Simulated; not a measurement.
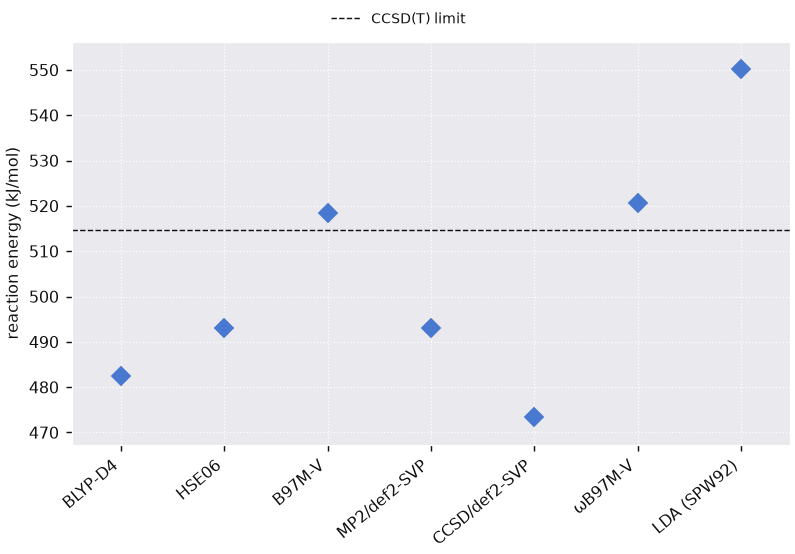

Electronic reaction energy of C₂H₆AlClS (C[S][Al]([CH3])[Cl]) → C₂H₆AlS ([CH3][Al][S]C) [doublet] + Cl ([Cl]) [doublet] (SMILES in brackets) at several levels (functionals in def2-TZVPP unless a basis is named), isolated molecules at PBE0-D4 triple-zeta geometries, minima by their frequencies, no zero-point or thermal terms. The line is frozen-core CCSD(T) at the basis limit (MP2 extrapolated from triple and quadruple zeta, plus CCSD(T) less MP2 in a smaller set). No dispersion term is added to HSE06. The distance of MP2/def2-SVP and CCSD/def2-SVP to the limit includes basis error. The limit lies 17.8 kJ/mol from CCSD(T)/def2-TZVPP, so the line itself is uncertain by a part of that.

Which level comes closest to the line (CCSD(T) limit), and which misses most?

Closest B97M-V (518.4 kJ/mol), against 514.6 kJ/mol; farthest CCSD/def2-SVP (473.4 kJ/mol).

Give the values.

```csv
level,kJ/mol,less CCSD(T) limit
BLYP-D4,482.5,−32.2
HSE06,493.0,−21.6
B97M-V,518.4,3.8
MP2/def2-SVP,493.1,−21.5
CCSD/def2-SVP,473.4,−41.3
ωB97M-V,520.6,5.9
LDA (SPW92),550.1,35.5
CCSD(T) limit,514.6,0.0
```

Known limits of this run: one conformer of each flexible molecule.
